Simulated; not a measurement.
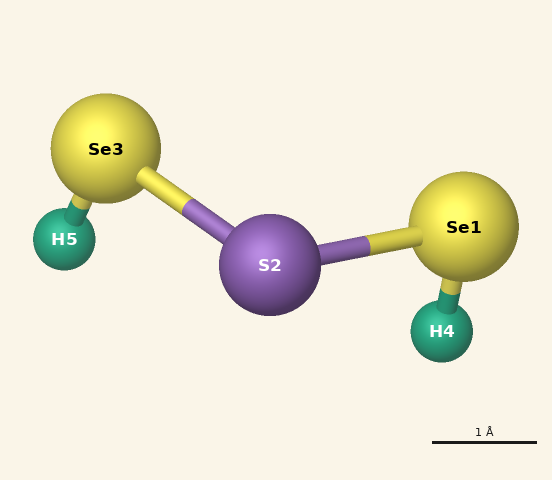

Source: calculation with the program.

Geometry: atoms displaced at random (about 0.1 Å) from a stationary point of GFN2-xTB.

Give the bond lengths.

```json
{"bond": "Se1–S2", "length (Å)": "2.197", "order": "single"}
{"bond": "Se1–H4", "length (Å)": "1.274", "order": "single"}
{"bond": "S2–Se3", "length (Å)": "2.282", "order": "single"}
{"bond": "Se3–H5", "length (Å)": "1.264", "order": "single"}
```

Timing: the CCSD(T)/def2-TZVPP run behind this (5 atoms in its input) took 4 min on 4 threads (processor not recorded). The program was a development build.
